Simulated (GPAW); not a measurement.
# Eigenchannels: one Ga atom in a Pt chain

The transmission of one Ga atom in a Pt chain is taken apart here into eigenchannels, independent ways through the junction (PBE in GPAW, DZP basis). They are numbered by size at each energy, so that one number can stand for different waves at different energies. At some energies further channels pass something, which are left out here. The atoms stand where they were built, without relaxation. Spin–orbit coupling is left out. Both spins are treated alike.

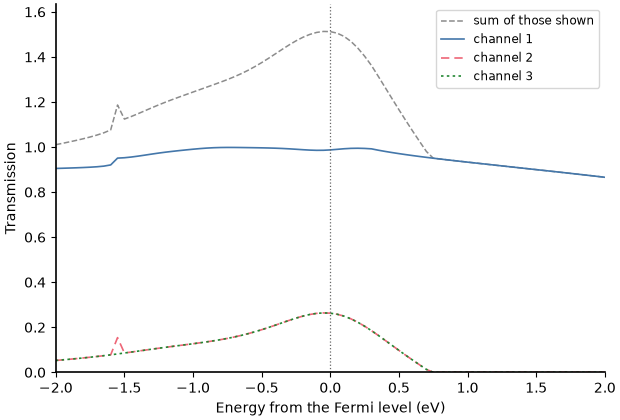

At the Fermi level channel 1, channel 2 and channel 3 pass 0.99, 0.26 and 0.26 of an electron wave for each spin; at low temperature one of them carries about 65 % of the current. The leads are straight, evenly spaced chains, which a free chain of such atoms needn't be.

Unless a measurement is named, the values are calculated.

Measured cost: 3.1 min on 1 thread of Arm Neoverse V1, shared host (GPAW, transmission, PBE, LCAO, GaPt14, 15 atoms, k-mesh 1×1×2, basis dzp, transverse mesh 1×1).
